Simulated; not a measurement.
C3H6OSi: several calculations on one system

Part 1: Relaxation

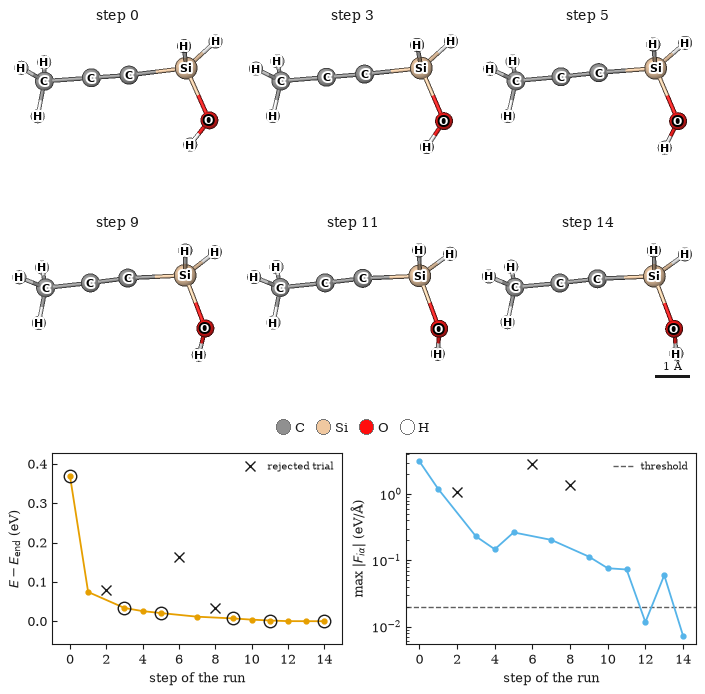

Frames of a relaxation of C3H6OSi, marked on the history of the run. A ball-and-stick model, seen at a tilt.

The run was meant to prepare an end point of a later path (hydrogen shift) calculation, from a guessed geometry; whether the relaxed structure still is that end point isn't judged here.

Theory: RKS B3LYP-D4/6-31G. (no spin polarisation; force threshold 0.02 eV/Å; at most 50 steps)

**What happens along the run?**

The atom that moves furthest after the best rigid fit is an H atom (0.49 Å). Largest moves by element: H 0.49 Å, O 0.30 Å, C 0.11 Å, Si 0.08 Å. Among the contacts that change: H–Si 1.406 → 1.491 Å, C–H 1.022 → 1.096 Å, C–Si 1.895 → 1.845 Å, C–C 1.495 → 1.458 Å. Among the angles between lasting bonds that change: Si–O–H 114.1° → 122.4°, O–Si–H 111.0° → 104.1°, C–C–H 106.0° → 111.4°. Among other motions, groups turn about O–Si by about 55°. The energy falls by 0.369 eV in 11 accepted moves (14 points after the start). The largest force component goes from 3.1 to 0.0073 eV/Å. The line search rejected the trial steps at points 2, 6, 8 of the run, counted from 0. The forces were under the threshold at step 12 (counted from 0), but the run went on from there. The run took 44 s on 1 thread of Arm Neoverse V2, with other jobs on the host, peak memory 0.14 GiB. From step 0 to 3: an H atom moves most (0.09 Å), energy −0.336 eV. From step 3 to 5: an H atom moves most (0.10 Å), energy −0.013 eV. From step 5 to 9: O and H atoms move most (0.13 Å), energy −0.014 eV. From step 9 to 11: an H atom moves most (0.12 Å), energy −0.005 eV. From step 11 to 14: an H atom moves most (0.11 Å), energy −0.002 eV.

| step | E − E(0), eV | largest force component, eV/Å | note |
| --- | --- | --- | --- |
| 0 | 0.0000 | 3.1142 |  |
| 1 | -0.2950 | 1.1911 |  |
| 2 | -0.2910 | 1.0759 | rejected |
| 3 | -0.3356 | 0.2302 |  |
| 4 | -0.3436 | 0.1470 |  |
| 5 | -0.3485 | 0.2643 |  |
| 6 | -0.2062 | 2.8929 | rejected |
| 7 | -0.3578 | 0.2038 |  |
| 8 | -0.3347 | 1.3623 | rejected |
| 9 | -0.3622 | 0.1138 |  |
| 10 | -0.3653 | 0.0761 |  |
| 11 | -0.3675 | 0.0729 |  |
| 12 | -0.3691 | 0.0117 |  |
| 13 | -0.3692 | 0.0596 |  |
| 14 | -0.3693 | 0.0073 |  |

Limits of the set-up: the basis has no polarisation functions, which atoms past neon need.

Part 2: Relaxation

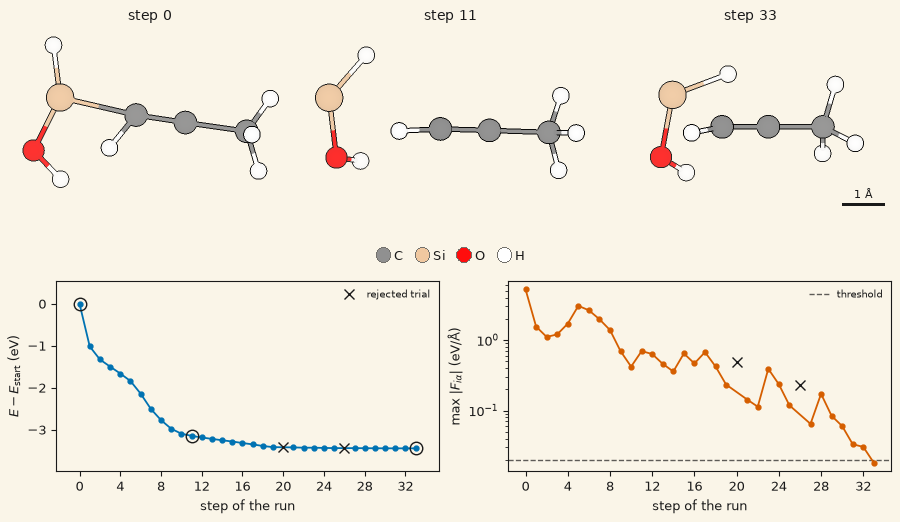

Frames of a relaxation of C3H6OSi, marked on the history of the run. Style: ball-and-stick. Shown at a tilt.

The run was meant to prepare an end point of a later path (hydrogen shift) calculation, from a guessed geometry; whether the relaxed structure still is that end point isn't judged here.

Computed with RKS B3LYP-D4/6-31G.

Input
```yaml
crystal:
  periodic: [false, false, false]
  atoms:
    - { symbol: C, position_ang: [-0.3176, -1.9018, 1.6206] }
    - { symbol: C, position_ang: [-0.0893, -0.7085, 0.749] }
    - { symbol: C, position_ang: [0.1138, 0.2427, 0.0336] }
    - { symbol: Si, position_ang: [0.5759, 1.7209, -1.0584] }
    - { symbol: O, position_ang: [-0.1961, 1.5103, -2.5658] }
    - { symbol: H, position_ang: [0.5601, -2.3499, 1.8906] }
    - { symbol: H, position_ang: [-0.9799, -2.577, 1.098] }
    - { symbol: H, position_ang: [-0.8367, -1.5265, 2.5185] }
    - { symbol: H, position_ang: [-0.79579, 0.7827, -0.22936] }
    - { symbol: H, position_ang: [1.964, 1.8738, -1.2198] }
    - { symbol: H, position_ang: [-0.7008, 0.6905, -2.6397] }
basis:
  gaussian: { orbitals: "6-31G" }
hamiltonian:
  xc: b3lyp
  dispersion: d4
relax:
  f_tol: 0.02
  max_steps: 50
```

Command:
```bash
dft run input.yaml --threads 1 --pin off --max-ram 2048MiB --backend cpu --events-out ev --progress --plain --runs-dir out
```

### What happens along the run?

The atom that moves furthest after the best rigid fit is H10 (1.93 Å). Largest moves by element: H 1.93 Å, C 1.38 Å, O 0.69 Å, Si 0.38 Å. Among the contacts that change: Si4–H9 1.857 → 2.868 Å, C3–Si4 1.895 → 2.374 Å, C2–Si4 3.100 → 2.765 Å, Si4–H10 1.406 → 1.577 Å. Bond angles that change, for instance: C2–C3–H9 113.1° → 158.5°, O5–Si4–H10 111.0° → 99.7°, Si4–O5–H11 114.1° → 125.1°. Among other motions, groups turn about Si4–O5 by about 115°. The energy falls by 3.441 eV in 31 accepted moves (33 points after the start). The largest force component goes from 5.2 to 0.018 eV/Å. The line search rejected the trial steps at points 20, 26 of the run, counted from 0. From step 0 to 11: H9 moves most (1.22 Å), energy −3.144 eV. From step 11 to 33: H10 moves most (1.51 Å), energy −0.297 eV.

Limits of the set-up: the basis has no polarisation functions, which atoms past neon need.

Part 3: Path

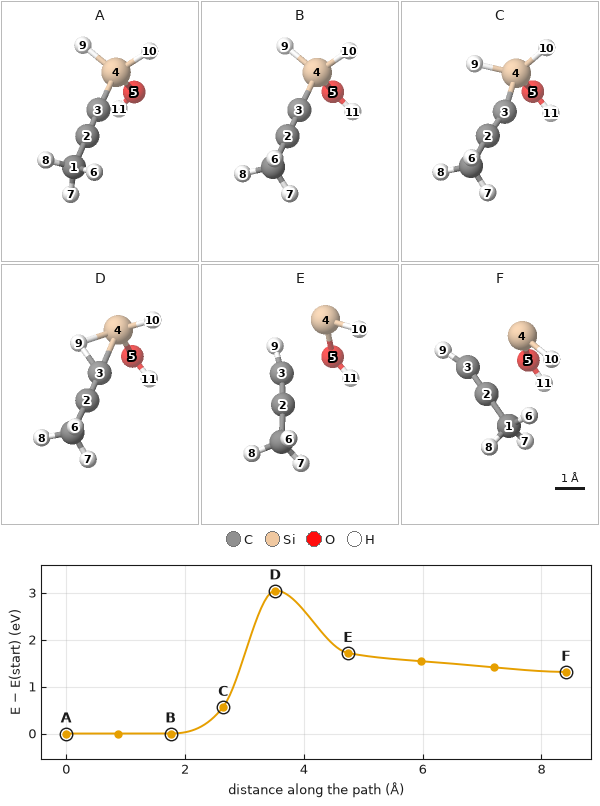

A search for the minimum-energy path of C₃H₆OSi by the nudged elastic band. Images are numbered from 0 (start) to 8 (end). Frames A to F are images 0, 2, 3, 4, 5, 8. The picture is a ball-and-stick view, seen from a free direction.

Computed with RKS B3LYP-D4/6-31G. Run with 7 movable images; climbing image; force threshold 0.05 eV/Å; iteration limit 56; starting path through a guess of the saddle point.

Q: Describe the mechanism and the energy profile.

A: A hydrogen atom shifts from one atom to another. Breaking: Si4–H9 (1.50 → 1.66 at the top → 2.87 Å). Forming: C3–H9 (2.71 → 1.36 at the top → 1.07 Å). The highest point, image 4, lies 3.05 eV above the start and 1.74 eV above the end; the end is at +1.31 eV relative to the start. The band converged in 39 iterations, with a climbing image at the top. At the top, the vibrational analysis gives one imaginary mode (1133i cm⁻¹), as a transition state must have.

Limits of the set-up: the basis has no polarisation functions, which atoms past neon need.

Cost: 12 min on 1 thread of Arm Neoverse V2, on a shared host, peak memory 0.14 GiB.
